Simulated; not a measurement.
**Al2SbP: single-point calculation**

System: Al2SbP (I-42d, 8 atoms in the cell).
Method: DFT, PBE, plane waves, PAW, no spin polarisation.

The structure was built on a prototype by a generator; it need not be a known phase. The geometry comes from this level: PBE. It belongs to a series of runs on one base structure; here: volume -3%. Figures and captions count atoms from 1; the log counts them from 0 in places.

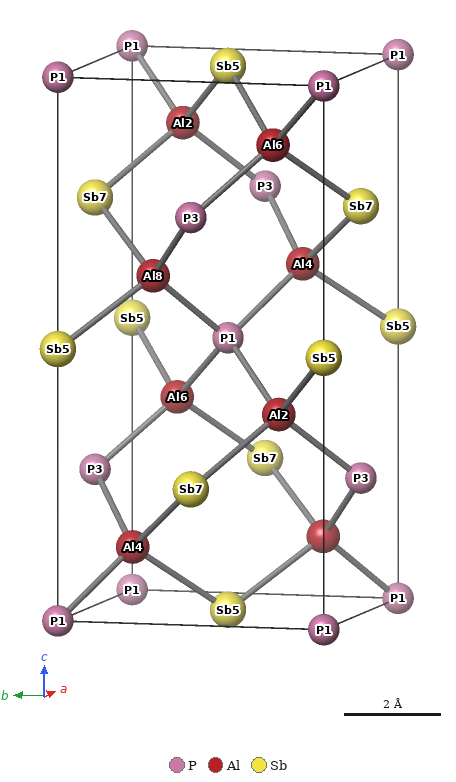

The structure as given in the input (ball-and-stick view of the cell 2 times as large as that of the calculation, set on its symmetry axes, seen at an oblique angle; atoms are numbered from 1 in the order of the input). An atom can appear more than once, as a periodic image. Near neighbours in the periodic cell (some may lie outside the picture): P has 4 Al at 2.38 Å; Al has 2 P at 2.38 Å and 2 Sb at 2.64 Å; Sb has 4 Al at 2.64 Å.

### Input
```yaml
crystal:
  lattice:
    - [-2.9033943848, 2.9033943848, 5.7580620264]
    - [2.9033943848, -2.9033943848, 5.7580620264]
    - [2.9033943848, 2.9033943848, -5.7580620264]
  atoms:
    - { symbol: P, position: [0.0, 0.0, 0.0] }
    - { symbol: Al, position: [0.625, 0.663541518, 0.538541518] }
    - { symbol: P, position: [0.25, 0.75, 0.5] }
    - { symbol: Al, position: [0.913541518, 0.375, 0.038541518] }
    - { symbol: Sb, position: [0.5, 0.5, 0.0] }
    - { symbol: Al, position: [0.125, 0.086458482, 0.461458482] }
    - { symbol: Sb, position: [0.75, 0.25, 0.5] }
    - { symbol: Al, position: [0.336458482, 0.875, -0.038541518] }
kpoints:
  mp_grid: { grid: [6, 6, 6] }
hamiltonian:
  xc: pbe
scf:
  occupations: { method: fixed }
  n_extra_bands: 6
output:
  forces: true
  stress: true
  eigenvalues: true
```

Command:
```bash
dft run input.yaml --threads 2 --pin off --max-ram 3686MiB --backend cpu --events-out ev --progress --plain --runs-dir out
```

### Log
```
scf.n_extra_bands = 6 over 26 filled bands (N_el = 52.0): the run solves 32 bands
Engine: dft, aarch64-unknown-linux-gnu
Pseudopotentials: kind: paw
Pseudopotential: P, paw, valence charge 5, recommended cutoff 420 eV (normal), P.paw
Pseudopotential: Al, paw, valence charge 3, recommended cutoff 420 eV (normal), Al.paw
Pseudopotential: Sb, paw, valence charge 15, recommended cutoff 420 eV (normal), Sb.paw
Functional definition: PBE
  parameter kappa = 0.804
  parameter beta = 0.06672455060314922
  exchange = pbe_x(kappa = kappa, mu = beta*pi^2/3)
  correlation = pbe_c(beta = beta)
Crystal: 8 atoms, lattice volume = 194.155 Å³
Basis set: ecut = 420 eV, 3795 PW (Γ), exchange–correlation on 96×96×96 points (8 copies of the dense FFT grid, shifted against one another)
Bands: 32, of which v1, the nominal top of the filled ones, is band 26 counted from 1 (25 counted from 0)
Symmetry: 8 space group operations
Space group: I-42d (ITA 122), of the structure as read, at distance tolerance 5.8e-5 Å
k-points: 30 of 216 (time reversal used)
Non-local potential: P, projectors of the file, l = 0: 2, l = 1: 2, l = 2: 2
Non-local potential: Al, projectors of the file, l = 0: 2, l = 1: 2, l = 2: 1
Non-local potential: Sb, projectors of the file, l = 0: 2, l = 1: 2, l = 2: 2, l = 3: 2
PAW form: soft (Blöchl's): semilocal exchange-correlation on the pseudo side does not see the compensation charge
PAW one-centre angular grid: P, 110 points (default); XC on 64 Gauss nodes
PAW one-centre angular grid: Al, 110 points (default); XC on 64 Gauss nodes
PAW one-centre angular grid: Sb, 590 points (default); XC on 64 Gauss nodes
Initial density: superposition of atomic densities (neutral atoms: chi_scale 0, normalization atom), corrected by the library's trained network
Initial wavefunctions: pseudopotential atomic-orbital guess
Functional: x = pbe(κ = 0.804, μ = 0.2195149727645171), c = pbe(β = 0.06672455060314922)
SCF iter   1: F=—  HF=-16633.236330 eV  |F-HF|=—  |Δ(HF+E_count)|=         —  Δρ=1.66e-3  dr2=9.01e-3  ethr=1.77e-3  ⟨swp⟩=6.6  Hψ=4067  notcnv=0  defer=110
preconditioner: auto → Resta (q_TF=auto, 2.190 Å⁻¹)  ε∞=5.0  [insulator: Δε(μ)=1.185 eV  Ē_g=7.539 eV  n_scr=36 (ndim 8)  ℏωp=15.1 eV  f_vac=0.000  ε∞_Penn≈5.0]
SCF iter   2: F=—  HF=-16633.234422 eV  |F-HF|=—  |Δ(HF+E_count)|=   1.91e-3  Δρ=8.79e-4  dr2=2.58e-3  ethr=1.73e-5  ⟨swp⟩=3.1  Hψ=1742  notcnv=0  defer=119
SCF iter   3: F=—  HF=-16633.234207 eV  |F-HF|=—  |Δ(HF+E_count)|=   2.16e-4  Δρ=1.71e-4  dr2=9.21e-5  ethr=4.96e-6  ⟨swp⟩=2.2  Hψ=1441  notcnv=0  defer=119
SCF iter   4: F=—  HF=-16633.234223 eV  |F-HF|=—  |Δ(HF+E_count)|=   1.60e-5  Δρ=6.84e-5  dr2=1.52e-5  ethr=1.77e-7  ⟨swp⟩=2.7  Hψ=1740  notcnv=0  defer=119
SCF iter   5: F=—  HF=-16633.234236 eV  |F-HF|=—  |Δ(HF+E_count)|=   1.31e-5  Δρ=2.20e-5  dr2=1.05e-6  ethr=2.92e-8  ⟨swp⟩=2.5  Hψ=1559  notcnv=0  defer=119
SCF iter   6: F=—  HF=-16633.234237 eV  |F-HF|=—  |Δ(HF+E_count)|=   1.03e-6  Δρ=6.91e-6  dr2=1.12e-7  ethr=2.01e-9  ⟨swp⟩=2.0  Hψ=1691  notcnv=0  defer=119
SCF iter   7: F=-16633.234237 eV  HF=-16633.234237 eV  |F-HF|=3.01e-9  |Δ(HF+E_count)|=   1.23e-7  Δρ=9.83e-7  dr2=3.04e-9  ethr=1.92e-10  ⟨swp⟩=15.8  Hψ=5961  notcnv=0
SCF 1 converged in 7 iterations: F = -16633.234237 eV  dr2 = 3.04e-9
  greatest PAW one-centre occupation: 0.995 electrons in one spin orbital (limit 2), on the Sb atom at site 6 (counted from 0), in its partial waves of l = 2
```

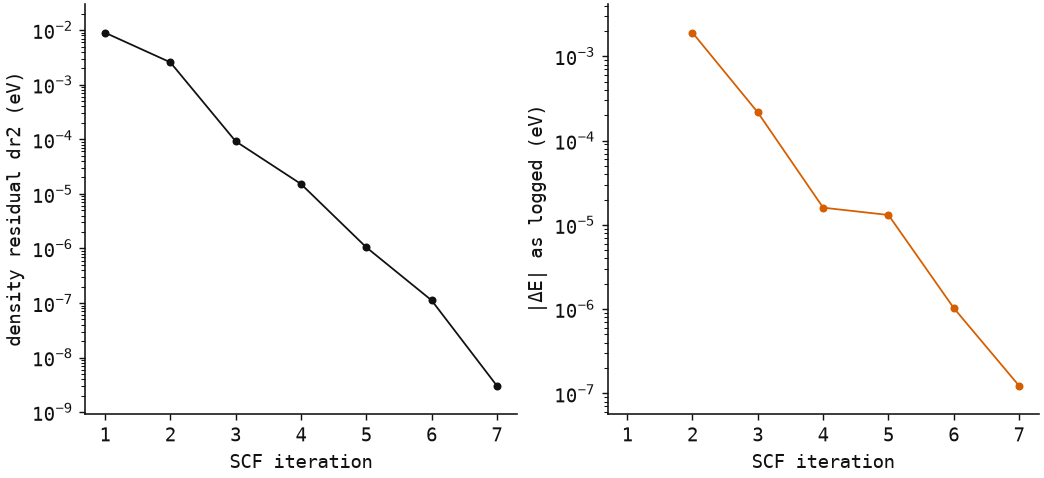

Convergence of the self-consistent field: density residual dr2 and size of the energy change against the SCF iteration. The residual falls at every step.

```
SCF converged after 7 iterations
Free energy (F): -16633.234237 eV
Harris-Foulkes:  -16633.234237 eV  (|F-HF|=3.01e-9)
Internal energy: -16633.234237 eV  (E = F + TS)
E sigma→0 (E₀):  -16633.234237 eV
Fermi energy:    5.938908 eV
--- Per-component energies (eV) ---
  E_band       = -391.797156
  E_kinetic    = 647.356506
  E_local      = -4260.653643  (includes V_loc(G=0)·N_el)
  E_nonlocal   = 837.665302
  E_hartree    = 1919.767590
  E_xc         = -558.135258
  E_vxc        = -429.044891  (∫ρ·V_xc dr)
  E_paw        = -12163.474637  (= ΣΔE_a)
  E_vpaw       = -1026.656128  (= ΣTr[D̂ρ^β])
  E_aug_tail   = -0.000005  (compensation charges beyond the density's cutoff)
  E_ewald      = -3055.760090
  E_smearing   = -0.000000  (= −TS)
  E_closure    = 0.000000  (closes the sum)
  Σ components = -16633.234237   (vs F -16633.234237, Δ=0.00e0)
--- Forces (eV/Å), atoms counted from 1 ---
  atom   1  P     -0.00000000    -0.00000000    -0.00000000
  atom   2  Al     0.02058022    -0.00000000    -0.00000000
  atom   3  P     -0.00000000     0.00000000     0.00000000
  atom   4  Al     0.00000000     0.02058022    -0.00000000
  atom   5  Sb    -0.00000000    -0.00000000     0.00000000
  atom   6  Al    -0.02058022    -0.00000000    -0.00000000
  atom   7  Sb    -0.00000000    -0.00000000     0.00000000
  atom   8  Al     0.00000000    -0.02058022     0.00000000
  max |Σ_I F_I| component: 4.16e-17 eV/Å
--- Stress (GPa, compression-positive) ---
        2.091148      -0.000000      -0.000000
       -0.000000       2.091148       0.000000
       -0.000000       0.000000       2.076577
  P = ⅓ Tr σ = 2.0863 GPa (20.863 kbar)
--- Band table (eV; the first three rows and the last of 30) ---
  k-point 0: bands = ["-21.8733", "-21.8707", "-21.8659", "-21.8659", "-21.8596", "-21.8596", "-21.8499", "-21.8472", "-21.8441", "-21.8419", "-5.4198", "-3.8620", "-2.9647", "-2.2924", "0.3556", "0.7318", "0.7318", "2.5769", "2.5769", "2.8550", "3.1539", "3.8208", "3.8208", "5.8289", "5.8289", "5.9389", "7.1412", "7.6895", "8.1409", "9.6388", "9.6388", "9.6670"]
  k-point 1: bands = ["-21.8731", "-21.8709", "-21.8656", "-21.8655", "-21.8602", "-21.8600", "-21.8495", "-21.8472", "-21.8440", "-21.8420", "-5.2599", "-3.9473", "-3.1363", "-2.4141", "0.4228", "0.7222", "0.8131", "2.5316", "2.6250", "3.0573", "3.3856", "3.8993", "4.0611", "4.5346", "5.5506", "5.7963", "7.5506", "8.8696", "8.9062", "9.5019", "9.5926", "9.7174"]
  k-point 2: bands = ["-21.8727", "-21.8714", "-21.8646", "-21.8643", "-21.8616", "-21.8612", "-21.8488", "-21.8475", "-21.8435", "-21.8424", "-4.8523", "-4.1665", "-3.3415", "-2.7099", "0.4073", "0.4623", "0.8503", "2.3309", "2.6454", "3.5881", "3.9491", "3.9736", "4.3613", "4.5975", "5.1953", "5.6527", "8.1490", "8.7332", "8.8903", "9.3314", "9.6497", "9.6566"]
  k-point 29: bands = ["-21.8720", "-21.8720", "-21.8671", "-21.8671", "-21.8584", "-21.8584", "-21.8492", "-21.8492", "-21.8424", "-21.8424", "-4.7093", "-4.7093", "-2.8945", "-2.8945", "0.4150", "0.4150", "2.4841", "2.4841", "3.4308", "3.4308", "4.0394", "4.0394", "4.4821", "4.4821", "4.8260", "4.8260", "7.1758", "7.1758", "7.7947", "7.7947", "8.1233", "8.1233"]
```

### Summary

| quantity | value |
| --- | --- |
| outcome | converged |
| space group (tolerance 0.01 Å) | I-42d (122) |
| electrons treated | 52 |
| free energy | −16633.2342 eV |
| Fermi energy | 5.939 eV |
| gap on the k-point mesh | 1.20 eV |
| pressure | 2.09 GPa |
| largest force (length of the vector) | 0.021 eV/Å |
| hardware | 2 threads of Arm Neoverse V1, 24 GiB of memory available, shared host |
| wall time | 9.8 s (CPU time 19 s) |
| peak memory | 0.48 GiB |
